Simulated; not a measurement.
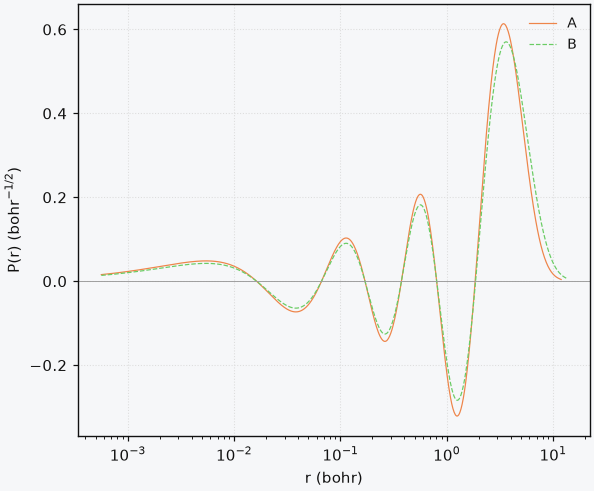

Two charge states of actinium were computed: Ac in [Rn] 6d1 7s2 (6d3/2: 1); Ac⁺ in [Rn] 7s2. Level of theory: Dirac Kohn-Sham, Slater X-alpha with alpha = 0.888, spin-unpolarised, spherical densities, point nucleus. Computed with the in-house radial solver.

The plot shows P(r) = r R(r) of the 7s orbital in both runs (large components where relativistic).

Q: Which curve belongs to which run?

Answer: A is Ac⁺ in [Rn] 7s2 (⟨r⟩ = 3.79 bohr, eigenvalue −9.90 eV); B is Ac in [Rn] 6d1 7s2 (6d3/2: 1) (⟨r⟩ = 4.17 bohr, eigenvalue −4.24 eV). Fewer electrons screen less, so the orbital shrinks.

Of two timed runs behind this, the shorter took 0.15 s of wall time and the longer 0.16 s, on one thread (processor not recorded).
